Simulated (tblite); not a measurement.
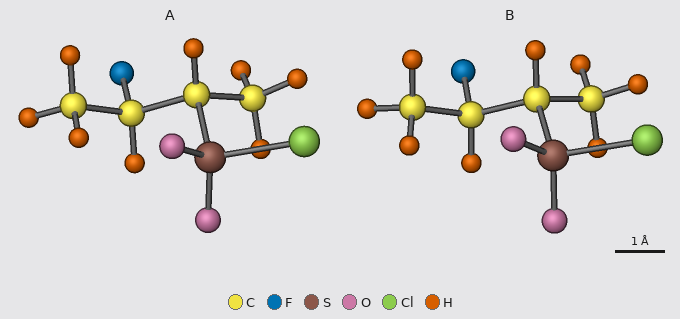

Two geometries of C$_{4}$H$_{8}$ClFO$_{2}$S, drawn at one scale. One is the start of a relaxation, the other its converged end. A ball-and-stick model, seen from a free direction.

All numbers below come from tblite 0.8.0, GFN2-xTB geometry optimisation, gas phase. 

Question: Which geometry has the lower energy?

Answer: Structure A is the relaxed one. Over 81 geometry steps the energy falls by 19.2 kJ/mol. An H atom moves most after the best rigid fit: 0.28 Å. By element the largest moves are H 0.28 Å, Cl 0.19 Å, O 0.18 Å, S 0.10 Å, F 0.09 Å, C 0.09 Å. Among the contacts that change: Cl–S 2.061 → 2.029 Å, C–S 1.787 → 1.820 Å, C–F 1.365 → 1.386 Å, C–H 1.076 → 1.097 Å. Among the angles between lasting bonds that change: C–C–H 107.8° → 113.7°, C–C–S 110.0° → 104.4°, C–S–Cl 108.3° → 102.9°.

Timing: the GFN2-xTB geometry optimisation behind this (17 atoms in its input) took 0.67 s (wall time) on one thread of Arm Neoverse V1, with a peak memory of 0.18 GiB. The host was shared with other jobs, which can slow a run.
